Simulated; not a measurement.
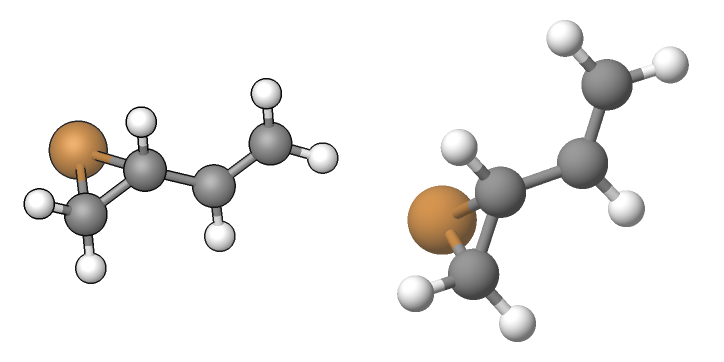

Two views of one molecule. Colours: copper orange, carbon grey, hydrogen white.

Charge +1, singlet. Computed geometry: PBE-D4/def2-SVP optimisation. No frequency run is at hand to confirm it as a minimum. Other spin states may lie lower.

Identify the structure.

It has 11 atoms: 4 carbon, 6 hydrogen and 1 copper (C₄H₆Cu⁺). This geometry has C1 symmetry. Coordination, clear cases only: 2 C trigonal planar.

Run time: the calculation behind this (11 atoms in its input) took 16 s (wall time) on one NVIDIA H100 GPU, with 2 threads (processor not recorded). The GPU was shared, and the program was a development build.
